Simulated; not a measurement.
# 40-atom supercell of perovskite CsPbCl3

What do PBEsol, HSE06 and r²SCAN give for the perfect crystal in this cell, and at what cost?

Method: density functional theory, PAW datasets, plane waves.

## Step 1: Starting point

40 atoms (8 Cs, 8 Pb, 24 Cl); a = 11.234 Å, b = 11.234 Å, c = 11.234 Å, α = 90.00°, β = 90.00°, γ = 90.00°.

The runs, in order: (2) PBEsol cell relaxation at the single k point (¼, ¼, ¼), on 1 × NVIDIA H100 80GB HBM3 with 2 threads of AMD EPYC 7R13; (3) HSE06 single point at the Γ point alone, on 1 × NVIDIA H100 80GB HBM3 with 2 threads of AMD EPYC 7R13; (4) r²SCAN single point at the Γ point alone, on 2 threads of AMD EPYC 7R13.

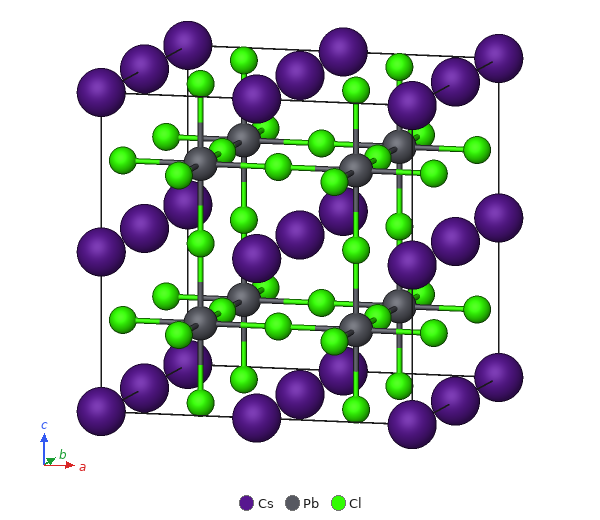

Start, viewed slightly off an axis; caesium purple, lead dark grey, chlorine green. Atoms on faces are repeated.

## Step 2: Relaxing cell and atoms with PBEsol

File in.yaml:

```yaml
crystal:
  lattice:
    - [11.234338, 0.000000, 0.000000]
    - [0.000000, 11.234338, 0.000000]
    - [0.000000, 0.000000, 11.234338]
  atoms:
    - { symbol: Cs, position: [0.000000, 0.000000, 0.000000] }
    - { symbol: Cs, position: [0.000000, 0.000000, 0.500000] }
    - { symbol: Cs, position: [0.000000, 0.500000, 0.000000] }
    - { symbol: Cs, position: [0.000000, 0.500000, 0.500000] }
    - { symbol: Cs, position: [0.500000, 0.000000, 0.000000] }
    - { symbol: Cs, position: [0.500000, 0.000000, 0.500000] }
    - { symbol: Cs, position: [0.500000, 0.500000, 0.000000] }
    - { symbol: Cs, position: [0.500000, 0.500000, 0.500000] }
    - { symbol: Pb, position: [0.250000, 0.250000, 0.250000] }
    - { symbol: Pb, position: [0.250000, 0.250000, 0.750000] }
    - { symbol: Pb, position: [0.250000, 0.750000, 0.250000] }
    - { symbol: Pb, position: [0.250000, 0.750000, 0.750000] }
    - { symbol: Pb, position: [0.750000, 0.250000, 0.250000] }
    - { symbol: Pb, position: [0.750000, 0.250000, 0.750000] }
    - { symbol: Pb, position: [0.750000, 0.750000, 0.250000] }
    - { symbol: Pb, position: [0.750000, 0.750000, 0.750000] }
    - { symbol: Cl, position: [0.250000, 0.250000, 0.000000] }
    - { symbol: Cl, position: [0.250000, 0.250000, 0.500000] }
    - { symbol: Cl, position: [0.250000, 0.750000, 0.000000] }
    - { symbol: Cl, position: [0.250000, 0.750000, 0.500000] }
    - { symbol: Cl, position: [0.750000, 0.250000, 0.000000] }
    - { symbol: Cl, position: [0.750000, 0.250000, 0.500000] }
    - { symbol: Cl, position: [0.750000, 0.750000, 0.000000] }
    - { symbol: Cl, position: [0.750000, 0.750000, 0.500000] }
    - { symbol: Cl, position: [0.000000, 0.250000, 0.250000] }
    - { symbol: Cl, position: [0.000000, 0.250000, 0.750000] }
    - { symbol: Cl, position: [0.000000, 0.750000, 0.250000] }
    - { symbol: Cl, position: [0.000000, 0.750000, 0.750000] }
    - { symbol: Cl, position: [0.500000, 0.250000, 0.250000] }
    - { symbol: Cl, position: [0.500000, 0.250000, 0.750000] }
    - { symbol: Cl, position: [0.500000, 0.750000, 0.250000] }
    - { symbol: Cl, position: [0.500000, 0.750000, 0.750000] }
    - { symbol: Cl, position: [0.250000, 0.000000, 0.250000] }
    - { symbol: Cl, position: [0.250000, 0.000000, 0.750000] }
    - { symbol: Cl, position: [0.250000, 0.500000, 0.250000] }
    - { symbol: Cl, position: [0.250000, 0.500000, 0.750000] }
    - { symbol: Cl, position: [0.750000, 0.000000, 0.250000] }
    - { symbol: Cl, position: [0.750000, 0.000000, 0.750000] }
    - { symbol: Cl, position: [0.750000, 0.500000, 0.250000] }
    - { symbol: Cl, position: [0.750000, 0.500000, 0.750000] }
  symmetry: { detect: false }
kpoints:
  mp_grid: { grid: [1, 1, 1], shift: [0.25, 0.25, 0.25] }
hamiltonian:
  xc: pbesol
scf:
  occupations: { method: fermi_dirac, width: 0.01 }
relax:
  f_tol: 0.03
  max_steps: 80
  escape_saddle: false
  adjacent_minimum: "off"
  cell: { fix: [shape] }
output:
  forces: true
  eigenvalues: true
  populations: true
```

Run with:

```sh
> dft run in.yaml --threads 2 --pin off --max-ram 20900MiB --runs-dir r --events-out ev --progress --plain --backend cuda --devices 0, --max-vram 18GiB
```

What it wrote:

```text
Pseudopotentials: kind: paw
Functional definition: PBEsol
  exchange = pbesol_x
  correlation = pbesol_c
Crystal: 40 atoms, lattice volume = 1417.890 Å³
Basis set: ecut = 420 eV, 27633 PW (Γ), exchange–correlation on 160×160×160 points (8 copies of the dense FFT grid, shifted against one another)
Bands: 216, of which v1, the nominal top of the filled ones, is band 176 counted from 1 (175 counted from 0)
Symmetry: 1 space group operations
k-points: 1
Non-local potential: Cs, projectors of the file, l = 0: 3, l = 1: 2, l = 2: 2, l = 3: 2
Non-local potential: Pb, projectors of the file, l = 0: 2, l = 1: 2, l = 2: 2, l = 3: 2
Non-local potential: Cl, projectors of the file, l = 0: 2, l = 1: 2, l = 2: 2
PAW form: soft (Blöchl's): semilocal exchange-correlation on the pseudo side does not see the compensation charge
PAW frozen core: Cs, regenerated for the run's functional, and the local potential with it (the file was generated under x = pbe(κ = 0.804, μ = 0.2195149727645171), c = pbe(β = 0.06672455060314922))
PAW frozen core: Pb, regenerated for the run's functional, and the local potential with it (the file was generated under x = pbe(κ = 0.804, μ = 0.2195149727645171), c = pbe(β = 0.06672455060314922))
PAW frozen core: Cl, regenerated for the run's functional, and the local potential with it (the file was generated under x = pbe(κ = 0.804, μ = 0.2195149727645171), c = pbe(β = 0.06672455060314922))
PAW one-centre angular grid: Cs, 194 points (default); XC on 64 Gauss nodes
PAW one-centre angular grid: Pb, 590 points (default); XC on 64 Gauss nodes
PAW one-centre angular grid: Cl, 110 points (default); XC on 64 Gauss nodes
Initial density: superposition of atomic densities (neutral atoms: chi_scale 0, normalization atom), corrected by the library's trained network
Initial wavefunctions: pseudopotential atomic-orbital guess
Functional: x = pbesol(κ = 0.804, μ = 0.12345679012345678), c = pbesol(β = 0.046)
SCF iter   1: F=—  HF=-164245.274910 eV  |F-HF|=—  |Δ(HF+E_count)|=         —  Δρ=3.53e-3  dr2=2.75e-1  ethr=1.77e-3  ⟨swp⟩=7.0  Hψ=972  notcnv=0  defer=13
preconditioner: auto → Resta (q_TF=auto, 2.163 Å⁻¹)  ε∞=2.9  [insulator: Δε(μ)=3.291 eV  Ē_g=13.063 eV  σ=0.010 eV  W_gap=1.00  n_scr=250 (ndim 8)  ℏωp=18.1 eV  f_vac=0.063  D(μ)=0.00/eV (n_scr^D=0)  ε∞_Penn≈2.9]
SCF iter   2: F=—  HF=-164245.200742 eV  |F-HF|=—  |Δ(HF+E_count)|=   7.42e-2  Δρ=1.06e-3  dr2=1.77e-2  ethr=7.80e-5  ⟨swp⟩=3.0  Hψ=329  notcnv=0  defer=31
SCF iter   3: F=—  HF=-164245.197932 eV  |F-HF|=—  |Δ(HF+E_count)|=   2.81e-3  Δρ=3.95e-4  dr2=1.72e-3  ethr=5.04e-6  ⟨swp⟩=2.0  Hψ=360  notcnv=0  defer=31
SCF iter   4: F=—  HF=-164245.198368 eV  |F-HF|=—  |Δ(HF+E_count)|=   4.36e-4  Δρ=5.69e-5  dr2=5.03e-5  ethr=4.88e-7  ⟨swp⟩=2.0  Hψ=357  notcnv=0  defer=31
SCF iter   5: F=—  HF=-164245.198229 eV  |F-HF|=—  |Δ(HF+E_count)|=   1.39e-4  Δρ=1.75e-5  dr2=3.56e-6  ethr=1.43e-8  ⟨swp⟩=2.0  Hψ=361  notcnv=0  defer=31
SCF iter   6: F=-164245.198238 eV  HF=-164245.198238 eV  |F-HF|=8.26e-8  |Δ(HF+E_count)|=   9.53e-6  Δρ=2.17e-6  dr2=9.07e-8  ethr=2.84e-11  ⟨swp⟩=19.0  Hψ=1793  notcnv=0
SCF 1 converged in 6 iterations: F = -164245.198238 eV  dr2 = 9.07e-8
relax step   1: F+E_penalty+E_count = -164245.19823850 eV  Δ(F+E_penalty+E_count) = +0.000e0 eV  max|allowed force component| = 4.028e-5 eV/Å  Δτ_max = 0.0000 Å  P = -0.081 GPa  Ω = 1417.890 Å³  fix = [alpha, beta, gamma, b/a, c/a]  reactions: b/a +0.000, c/a -0.000 GPa; alpha +0.022, beta +0.022, gamma +0.022 GPa/rad  (6 SCF iters, dr2 threshold 1.00e-7 eV, accepted)
Crystal: 40 atoms, lattice volume = 1414.561 Å³
Basis set: ecut = 420 eV, 27609 PW (Γ), exchange–correlation on 160×160×160 points (8 copies of the dense FFT grid, shifted against one another)
Initial density: handed on by an earlier stage of this run
Initial wavefunctions: those handed on with the density
iter 1 solved again at ethr=9.80e-8 eV; its pass at ethr=3.10e-3 eV (dr2=3.45e-4 eV) is discarded
SCF iter   1: F=—  HF=-164245.200331 eV  |F-HF|=—  |Δ(HF+E_count)|=         —  Δρ=5.89e-5  dr2=1.26e-4  ethr=9.80e-8  ⟨swp⟩=5.0  Hψ=965  notcnv=0
preconditioner: auto → Resta (q_TF=auto, 2.164 Å⁻¹)  ε∞=2.9  [insulator: Δε(μ)=3.328 eV  Ē_g=13.098 eV  σ=0.010 eV  W_gap=1.00  n_scr=250 (ndim 8)  ℏωp=18.1 eV  f_vac=0.060  D(μ)=0.00/eV (n_scr^D=0)  ε∞_Penn≈2.9]
SCF iter   2: F=—  HF=-164245.200332 eV  |F-HF|=—  |Δ(HF+E_count)|=   1.24e-6  Δρ=2.94e-5  dr2=2.62e-5  ethr=3.59e-8  ⟨swp⟩=2.0  Hψ=289  notcnv=0
SCF iter   3: F=—  HF=-164245.199414 eV  |F-HF|=—  |Δ(HF+E_count)|=   9.18e-4  Δρ=1.07e-5  dr2=3.90e-6  ethr=7.44e-9  ⟨swp⟩=2.0  Hψ=326  notcnv=0
SCF iter   4: F=—  HF=-164245.199413 eV  |F-HF|=—  |Δ(HF+E_count)|=   6.86e-7  Δρ=2.56e-6  dr2=1.29e-7  ethr=1.11e-9  ⟨swp⟩=2.0  Hψ=316  notcnv=0
SCF iter   5: F=-164245.199413 eV  HF=-164245.199413 eV  |F-HF|=2.62e-10  |Δ(HF+E_count)|=   6.37e-8  Δρ=3.50e-7  dr2=2.31e-9  ethr=4.64e-12  ⟨swp⟩=9.0  Hψ=997  notcnv=0
SCF 2 converged in 5 iterations: F = -164245.199413 eV  dr2 = 2.31e-9
relax step   2: F+E_penalty+E_count = -164245.19941342 eV  Δ(F+E_penalty+E_count) = -1.175e-3 eV  max|allowed force component| = 2.252e-5 eV/Å  Δτ_max = 0.0000 Å  P = -0.023 GPa  Ω = 1414.561 Å³  energy of the carried Pulay correction = +9.787e-5 eV  fix = [alpha, beta, gamma, b/a, c/a]  reactions: b/a -0.000, c/a +0.000 GPa; alpha +0.022, beta +0.022, gamma +0.022 GPa/rad  (5 SCF iters, dr2 thres [...]
Initial wavefunctions: pseudopotential atomic-orbital guess (no wavefunctions were taken with the density)
iter 1 solved again at ethr=8.57e-8 eV; its pass at ethr=3.10e-3 eV (dr2=3.02e-4 eV) is discarded
SCF iter   1: F=—  HF=-164245.200165 eV  |F-HF|=—  |Δ(HF+E_count)|=         —  Δρ=1.37e-6  dr2=1.50e-8  ethr=8.57e-8  ⟨swp⟩=10.0  Hψ=1740  notcnv=0
eigensolver tolerance schedule: the retry pair's looser diagonalisation over-reported the residual by 20050.89 of it (diagonalisation noise at 1.24 of the residual, at the tolerance the schedule requests for it); recorded, not acted on — ethr = c·dr2/N_el stays at c = 1.0e-1
[... from here the SCF cycle lines were not kept, up to the last twenty ...]
preconditioner: auto → Resta (q_TF=auto, 2.164 Å⁻¹)  ε∞=2.9  [insulator: Δε(μ)=3.329 eV  Ē_g=13.099 eV  σ=0.010 eV  W_gap=1.00  n_scr=250 (ndim 8)  ℏωp=18.1 eV  f_vac=0.060  D(μ)=0.00/eV (n_scr^D=0)  ε∞_Penn≈2.9]
SCF iter   2: F=—  HF=-164245.199347 eV  |F-HF|=—  |Δ(HF+E_count)|=   8.18e-4  Δρ=6.27e-7  dr2=4.05e-9  ethr=4.27e-12  ⟨swp⟩=4.0  Hψ=675  notcnv=0
SCF iter   3: F=—  HF=-164245.199347 eV  |F-HF|=—  |Δ(HF+E_count)|=  2.62e-10  Δρ=3.91e-7  dr2=1.14e-9  ethr=1.15e-12  ⟨swp⟩=2.0  Hψ=289  notcnv=0
SCF iter   4: F=-164245.199347 eV  HF=-164245.199347 eV  |F-HF|=0.00e0  |Δ(HF+E_count)|=  8.73e-10  Δρ=5.65e-8  dr2=5.54e-11  ethr=1.00e-12  ⟨swp⟩=10.0  Hψ=998  notcnv=0
SCF 3 converged in 4 iterations: F = -164245.199347 eV  dr2 = 5.54e-11
relax step   3: F+E_penalty+E_count = -164245.19934702 eV  Δ(F+E_penalty+E_count) = +6.640e-5 eV  max|allowed force component| = 2.895e-5 eV/Å  Δτ_max = 0.0000 Å  P = -0.023 GPa  Ω = 1414.561 Å³  fix = [alpha, beta, gamma, b/a, c/a]  reactions: b/a -0.000, c/a +0.000 GPa; alpha +0.022, beta +0.022, gamma +0.022 GPa/rad  stress off target by 2.28e-2 GPa on what of the cell is left free  SCF on the [...]
SCF converged after 4 iterations
Free energy (F): -164245.199347 eV
Harris-Foulkes:  -164245.199347 eV  (|F-HF|=0.00e0)
Internal energy: -164245.199347 eV  (E = F + TS)
E sigma→0 (E₀):  -164245.199347 eV
Fermi energy:    4.748893 eV
--- Per-component energies (eV) ---
  E_band       = -1913.963248
  E_kinetic    = 7289.778598
  E_local      = -21394.075103  (includes V_loc(G=0)·N_el)
  E_nonlocal   = 3761.803582
  E_hartree    = 8081.718075
  E_xc         = -5682.420883
  E_vxc        = -4987.754398  (∫ρ·V_xc dr)
  E_paw        = -137290.304746  (= ΣΔE_a)
  E_vpaw       = -2747.154536  (= ΣTr[D̂ρ^β])
  E_aug_tail   = 0.002617  (compensation charges beyond the density's cutoff)
  E_ewald      = -19015.234070
  E_core_change = 3.532584  (= ΣΔE_core)
  E_smearing   = -0.000000  (= −TS)
  E_closure    = 0.000000  (closes the sum)
  Σ components = -164245.199347   (vs F -164245.199347, Δ=0.00e0)
--- Forces (eV/Å), atoms counted from 1 ---
  atom   1  Cs     0.00000014    -0.00000023    -0.00000081
  atom   2  Cs     0.00000032     0.00000020     0.00000062
  atom   3  Cs    -0.00000089     0.00000004    -0.00000070
  atom   4  Cs    -0.00000062    -0.00000038     0.00000052
  atom   5  Cs    -0.00000034    -0.00000103    -0.00000058
  atom   6  Cs    -0.00000050    -0.00000055     0.00000042
  atom   7  Cs     0.00000070     0.00000082    -0.00000054
  atom   8  Cs     0.00000044     0.00000034     0.00000034
  atom   9  Pb     0.00002876    -0.00000345     0.00000131
  atom  10  Pb     0.00000712    -0.00000195    -0.00000129
  atom  11  Pb    -0.00000190     0.00000397     0.00000312
  atom  12  Pb     0.00002469     0.00000176    -0.00000291
  atom  13  Pb    -0.00002897    -0.00001756     0.00000349
  atom  14  Pb    -0.00000697    -0.00001593    -0.00000362
  atom  15  Pb     0.00000210     0.00001786     0.00000819
  atom  16  Pb    -0.00002456     0.00001562    -0.00000817
  atom  17  Cl     0.00000074     0.00000082     0.00000015
  atom  18  Cl     0.00000081     0.00000078    -0.00000071
  atom  19  Cl    -0.00000081    -0.00000095     0.00000049
  atom  20  Cl    -0.00000066    -0.00000088     0.00000014
  atom  21  Cl    -0.00000070    -0.00000144    -0.00000040
  atom  22  Cl    -0.00000078    -0.00000134     0.00000047
  atom  23  Cl     0.00000068     0.00000139     0.00000005
  atom  24  Cl     0.00000053     0.00000129    -0.00000009
  atom  25  Cl    -0.00000011    -0.00000065    -0.00000052
  atom  26  Cl    -0.00000066     0.00000005     0.00000060
  atom  27  Cl     0.00000027     0.00000015     0.00000012
  atom  28  Cl     0.00000018     0.00000033    -0.00000026
  atom  29  Cl    -0.00000028    -0.00000064    -0.00000045
  atom  30  Cl     0.00000076     0.00000005     0.00000052
  atom  31  Cl    -0.00000005     0.00000009     0.00000026
  atom  32  Cl     0.00000002     0.00000031    -0.00000042
  atom  33  Cl    -0.00000016     0.00000041    -0.00000040
  atom  34  Cl     0.00000017    -0.00000083     0.00000034
  atom  35  Cl    -0.00000013     0.00000088    -0.00000044
  atom  36  Cl     0.00000017    -0.00000020     0.00000038
  atom  37  Cl     0.00000022     0.00000032     0.00000011
  atom  38  Cl    -0.00000033     0.00000019    -0.00000012
  atom  39  Cl     0.00000019     0.00000047     0.00000020
  atom  40  Cl    -0.00000034    -0.00000081    -0.00000022
  max |Σ_I F_I| component: 7.84e-7 eV/Å
--- Stress (GPa, compression-positive) ---
       -0.022807      -0.022418      -0.022418
       -0.022418      -0.022807      -0.022418
       -0.022418      -0.022418      -0.022807
  P = ⅓ Tr σ = -0.0228 GPa (-0.228 kbar)
--- Band table (eV) ---
  k-point 0: bands = ["-17.3679", "-17.3664", "-17.3664", "-17.3664", "-17.3651", "-17.3651", "-17.3651", "-17.3639", "-12.7778", "-12.7778", "-12.7776", "-12.7776", "-12.7776", "-12.7416", "-12.7416", "-12.7416", "-12.7008", "-12.7008", "-12.7008", "-12.6526", "-12.6526", "-12.6526", "-12.6525", "-12.6525", "-12.5540", "-12.5540", "-12.5537", "-12.5537", "-12.5537", "-12.5529", "-12.5529", "-12.5529", "-12.5529", "-12.5529", "-12.5529", "-12.5522", "-12.5522", "-12.5522", "-12.5518", "-12.5518", "-12.5486", "-12.5479", "-12.5479", "-12.5479", "-12.5471", "-12.5471", "-12.5471", "-12.5465", "-11.1101", "-10.9621", "-10.9621", "-10.9621", "-10.8577", "-10.8577", "-10.8577", "-10.8038", "-10.6658", "-10.6658", "-10.6658", "-10.6621", "-10.6621", "-10.6184", "-10.6184", "-10.6184", "-10.5117", "-10.5117", "-10.5117", "-10.3449", "-10.3449", "-10.3430", "-10.3430", "-10.3430", "-4.8739", "-4.3874", "-4.3874", "-4.3874", "-4.1888", "-4.1888", "-4.1693", "-4.1681", "-4.1681", "-4.1681", "-4.1578", "-4.1578", "-4.1578", "-4.1494", "-4.1494", "-4.1472", "-4.1472", "-4.1472", "-4.1404", "-4.1404", "-4.1404", "-4.1308", "-4.1250", "-4.1250", "-4.1250", "-4.1239", "-4.1239", "-4.1239", "-3.8709", "-3.8709", "-3.8709", "-3.3018", "-0.5099", "-0.5099", "-0.4493", "-0.4493", "-0.4493", "-0.2972", "-0.2972", "-0.2972", "-0.2887", "-0.2887", "-0.2887", "-0.0919", "0.6039", "0.6039", "0.6039", "0.6653", "0.6653", "0.6653", "0.7011", "0.7125", "0.7125", "0.7125", "0.7686", "0.7686", "0.9045", "0.9045", "0.9641", "0.9641", "0.9641", "1.0596", "1.0596", "1.0596", "1.0921", "1.0921", "1.0921", "1.2092", "1.2092", "1.2092", "1.2361", "1.2361", "1.3449", "1.3449", "1.3449", "1.3569", "1.3569", "1.3569", "1.3871", "1.3985", "1.3985", "1.3985", "1.4009", "1.4227", "1.4227", "1.4227", "1.4497", "1.4497", "1.4497", "1.4614", "1.4614", "1.6657", "1.6657", "1.6858", "1.6858", "1.6858", "1.7063", "2.0362", "2.0362", "2.0362", "2.6083", "2.6083", "2.6083", "3.0879", "6.4169", "6.4169", "6.6302", "6.8198", "6.8198", "6.8198", "6.9213", "6.9213", "6.9213", "7.2036", "7.2036", "7.2036", "7.5951", "8.3844", "8.3844", "8.3844", "8.4669", "8.4669", "8.4918", "8.4918", "8.4918", "8.7022", "8.7022", "8.7022", "8.8858", "8.8858", "8.8858", "9.0504", "9.0651", "9.1200", "9.1200", "9.1453", "9.1453", "9.1453", "9.1556", "9.1556", "9.1556", "9.2307", "9.2307", "9.2307"]
--- Relaxed structure (2 steps of the walk, 2 accepted, 1 SCFs on fresh bases) ---
  F+E_penalty+E_count = -164245.19934702 eV   max|allowed force component| = 2.895e-5 eV/Å   (the final SCF, on the basis selected at the relaxed cell)
  cell:  # Å, volume = 1414.5612 Å³
    - [11.225540151006998, 9.704793622044221e-113, -9.704793622044221e-113]
    - [9.704793622044221e-113, 11.225540151006998, 0.0]
    - [-9.704793622044221e-113, 0.0, 11.225540151006998]
  atoms:
    - { symbol: Cs, position: [-2.3835680919055967e-7, -7.954051476137008e-8, 1.1729460270063821e-7] }
    - { symbol: Cs, position: [-3.80132059120391e-7, -2.58520430763979e-7, 0.49999987816816] }
[... 38 atoms left out; the next input holds them all, rounded ...]
--- Löwdin populations: 40 sites ---
  site symbol       q [e]
     0     Cs      8.1973
     1     Cs      8.1973
     2     Cs      8.1973
     3     Cs      8.1973
     4     Cs      8.1973
     5     Cs      8.1973
     6     Cs      8.1973
     7     Cs      8.1973
     8     Pb     13.3143
     9     Pb     13.3143
    10     Pb     13.3143
    11     Pb     13.3143
    12     Pb     13.3143
    13     Pb     13.3143
    14     Pb     13.3143
    15     Pb     13.3143
    16     Cl      7.4484
    17     Cl      7.4484
    18     Cl      7.4484
    19     Cl      7.4484
    20     Cl      7.4484
    21     Cl      7.4484
    22     Cl      7.4484
    23     Cl      7.4484
    24     Cl      7.4484
    25     Cl      7.4484
    26     Cl      7.4484
    27     Cl      7.4484
    28     Cl      7.4484
    29     Cl      7.4484
    30     Cl      7.4484
    31     Cl      7.4484
    32     Cl      7.4484
    33     Cl      7.4484
    34     Cl      7.4484
    35     Cl      7.4484
    36     Cl      7.4484
    37     Cl      7.4484
    38     Cl      7.4484
    39     Cl      7.4484
  spilling = 0.003251 (of n_electrons = 352.000000)
```

It took 12 s on 1 × NVIDIA H100 80GB HBM3 with 2 threads of AMD EPYC 7R13, shared host; peak host memory 1.3 GiB.

The walk (solves on a freshly chosen basis count as rows, and their energies jump a little):

```csv
accepted step,energy change (eV),largest force component (eV/Å),SCF cycles,pressure (GPa)
1,0.000,0.000,6,-0.08
2,-0.001,0.000,5,-0.02
3,-0.001,0.000,4,-0.02
```

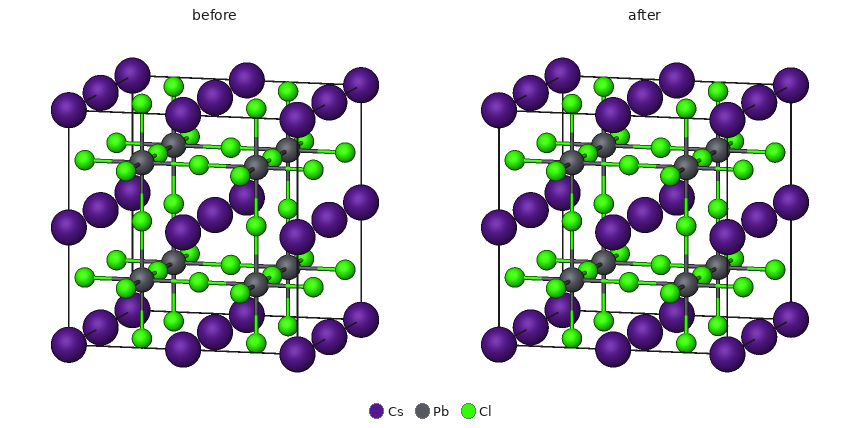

Before and after, at one scale.

|  | before | after | change |
| --- | --- | --- | --- |
| a (Å) | 11.234 | 11.226 | -0.08 % |
| b (Å) | 11.234 | 11.226 | -0.08 % |
| c (Å) | 11.234 | 11.226 | -0.08 % |
| volume (Å³/atom) | 35.447 | 35.364 | -0.23 % |

Bond lengths by pair after relaxation (within a distance cut, which drops stretched bonds):

| pair | count | mean (Å) | spread (Å) | least | most |
| --- | --- | --- | --- | --- | --- |
| Cl–Cs | 96 | 3.969 | 0.000 | 3.969 | 3.969 |
| Cl–Pb | 48 | 2.806 | 0.000 | 2.806 | 2.806 |

At the single k point (¼, ¼, ¼) the filled levels end at 3.088 eV and the empty ones begin at 6.417 eV, a spacing of 3.33 eV.

(Continued in part 2 of 3.)
